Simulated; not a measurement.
# Layer-resolved density of states of five layers of 2H-MoSe₂

The density of states of five layers of 2H-MoSe₂, projected onto the atoms of each layer (PBE-D3(BJ), 18 × 18 k-points in the plane). Symbols along the top name the layers, the dashed line is the valence edge. The brightest or darkest 1 % of values share one colour.

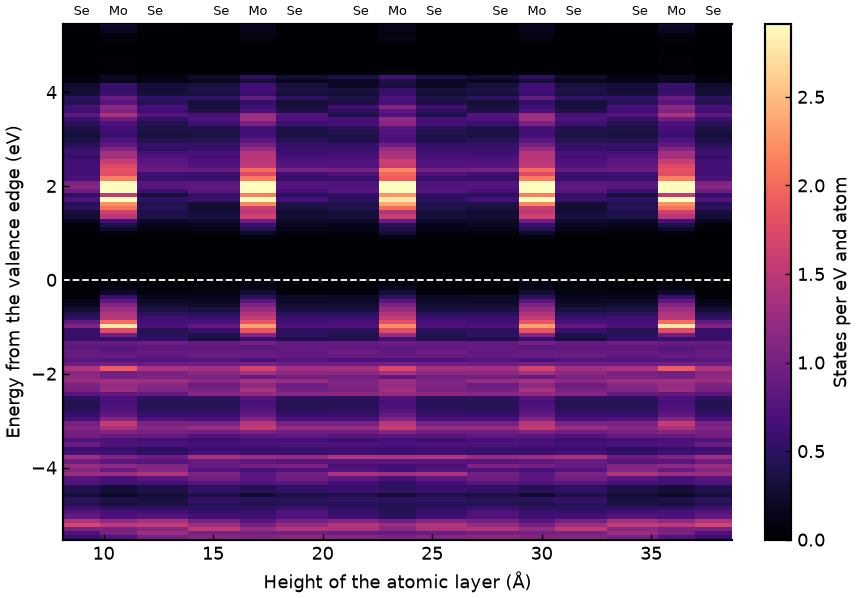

On this mesh of k-points the gap is 0.85 eV, and no layer has states in it. In the top 1 eV of the valence band the Mo layers at 10.7, 17.0, 29.8 and 36.2 Å have the most states per atom (0.99 per eV), in the lowest 1 eV of the conduction band five of the Mo layers (1.21).

Unless a measurement is named, the values are calculated.

The run (SCF, bands and DOS, PBE-D3(BJ), MoSe2, 15 atoms, k-mesh 18×18×1, cutoff 420 eV) took 4 min on 4 threads of Arm Neoverse V1, shared host.
